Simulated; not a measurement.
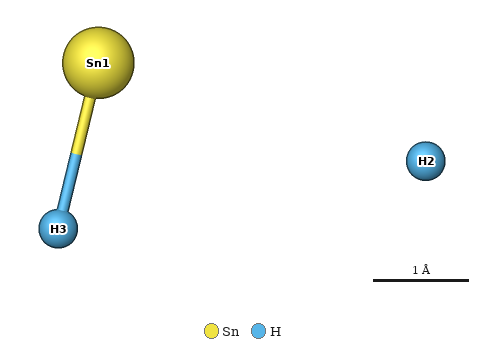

The structure as given in the input (ball-and-stick view, seen at a tilt; atoms are numbered from 1 in the order of the input). Sticks mark near contacts.

SnH2: single-point calculation

System: SnH2.
Method: B3LYP/STO-3G, UKS.

A bond length was changed on purpose from its optimised value.

### Input
```yaml
crystal:
  periodic: [false, false, false]
  atoms:
    - symbol: Sn
      position_ang: [-1.226136, 0.000050, -2.182925]
    - symbol: H
      position_ang: [1.236480, -0.017770, 0.442810]
    - symbol: H
      position_ang: [-2.472936, 0.035540, -0.885595]
basis:
  gaussian: {orbitals: STO-3G}
total_charge: 0
magnetization: {spin_polarized: true, initial_magnetization: 0}
hamiltonian: {xc: {name: B3LYP}}
accuracy: high
```

Launch command:
```bash
dft run input.yaml --threads 1 --pin off --max-ram 2610MiB --events-out events.jsonl --progress --plain --runs-dir runs
```

### The program's output
```
Functional definition: B3LYP
  name "B3LYP"
  parameter a0 = 0.2
  parameter ax = 0.72
  parameter ac = 0.81
  exchange = (1 - a0 - ax)*slater_x + ax*b88_x + a0*exact_x
  correlation = (1 - ac)*vwn_rpa_c + ac*lyp_c
490 factors; integrals over basis functions are off by at most 5.0e-9 eV
mean field evaluation 1: about -162343.1453 eV, gradient 8.6e0 eV
mean field evaluation 2: about -162334.2611 eV, gradient 1.1e1 eV
mean field evaluation 4: about -162349.3392 eV, gradient 6.0e-1 eV
mean field evaluation 8: about -162349.3407 eV, gradient 6.0e-1 eV
mean field evaluation 16: about -162350.5332 eV, gradient 4.7e-1 eV
mean field evaluation 32: about -162350.5419 eV, gradient 1.5e-2 eV
mean field evaluation 64: about -162350.4528 eV, gradient 5.5e-6 eV
mean field -162350.54191595 eV, -5966.2723702613 hartree, gradient 2.6e-8 eV, S^2 0.926303; 7 other end points of the search recorded, 0 dependent functions left out
reference -162350.54194328 eV, -5966.2723712656 hartree; 26, 26 occupied and 3, 3 virtual orbitals, 490 factors
Total energy: -162350.54194328 eV, -5966.2723712656 hartree
```

### Key numbers

| quantity | value |
| --- | --- |
| outcome | converged |
| total energy | −5966.272371 hartree |
| basis functions | 29 |
| ⟨S²⟩ | 0.926 |
| SCF solution under orbital rotations | stable |
| hardware | 1 thread of Arm Neoverse V1, 24 GiB of memory available, shared host |
| wall time | 8.4 s |
| peak memory | 0.14 GiB |

### Remarks

⟨S²⟩ is 0.93 against 0.00 for a pure state: the solution is spin-contaminated.
